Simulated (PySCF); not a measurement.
# CH8BNO: the cost of one run

Computed with PySCF 2.14.0, with density-fitted response routines of our own, on a single molecule in the gas phase. Atoms count from 0, in the outputs and in this text.

### 1 The molecule as given

12 atoms, charge 0, multiplicity 1; geometry from: GFN2-xTB. The atoms were then displaced at random by about 0.01 Å, so the start is not that level's minimum.

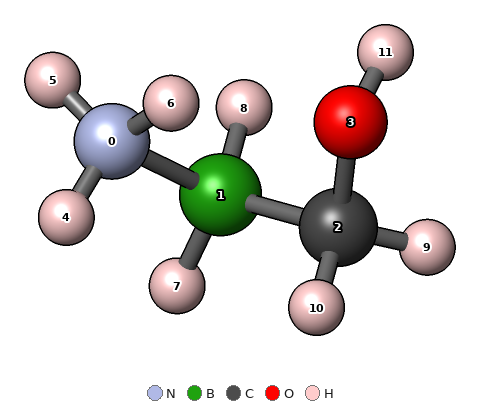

As it starts; nitrogen light blue, boron green, carbon dark grey, oxygen red, hydrogen pink, atoms numbered.

### 2 Relaxing the molecule at PBE0-D3(BJ)/def2-SVP

Job settings and geometry (Å):

```
{"job": {"xc": "PBE0", "basis": "def2-SVP", "d3": "d3bj", "grid": 1, "shake": 0.01, "kind": "geom"}, "charge": 0, "multiplicity": 1}
N      1.326880    -0.253920     0.347730
B      0.218470    -0.089940    -0.882190
C     -1.046690     0.578270    -0.077200
O     -1.211310    -0.148220     1.163900
H      1.802300     0.636470     0.466710
H      1.954670    -0.988990     0.224680
H      0.681070    -0.388810     1.137110
H      0.699150     0.619290    -1.727190
H     -0.019230    -1.188920    -1.228780
H     -1.967270     0.612530    -0.622090
H     -0.828170     1.599280     0.271850
H     -1.570170    -1.015310     0.916450
```

Started as:

```console
$ OMP_NUM_THREADS=1 python probes_run.py task.json out
```

One launch serves the whole session: the jobs run in the order shown.

**Question.** How long does this first job take on 1 thread of Arm Neoverse V1, shared host, and how much memory does it need?

About 22 s, with a peak of 0.4 GiB.
